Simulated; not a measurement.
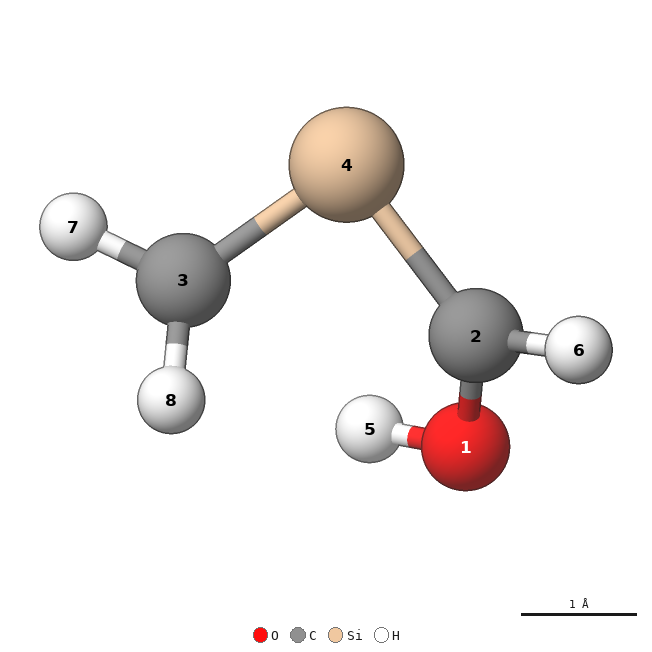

The view is orthographic, and the bar gives the scale. Computed geometry: PBE0-D4/def2-TZVP optimisation. No frequency run is at hand to confirm it as a minimum.

Reconstruct the coordinates (Å) as seen: x to the right, y up, z towards the viewer, origin at the mean of the atomic positions.

```xyz
8
C2H4OSi
O    1.16  -1.03  -0.51
C    1.25  -0.06   0.34
C   -1.31   0.43  -0.04
Si   0.12   1.44   0.23
H    0.32  -0.87  -1.00
H    2.15  -0.18   0.96
H   -2.27   0.90  -0.23
H   -1.42  -0.62   0.25
```

Cost: the PBE0-D4/def2-TZVP run behind this (8 atoms in its input) took 25 s of wall time on 2 threads of Arm Neoverse V2. The host was shared, so the time is rough. The program was a development build.
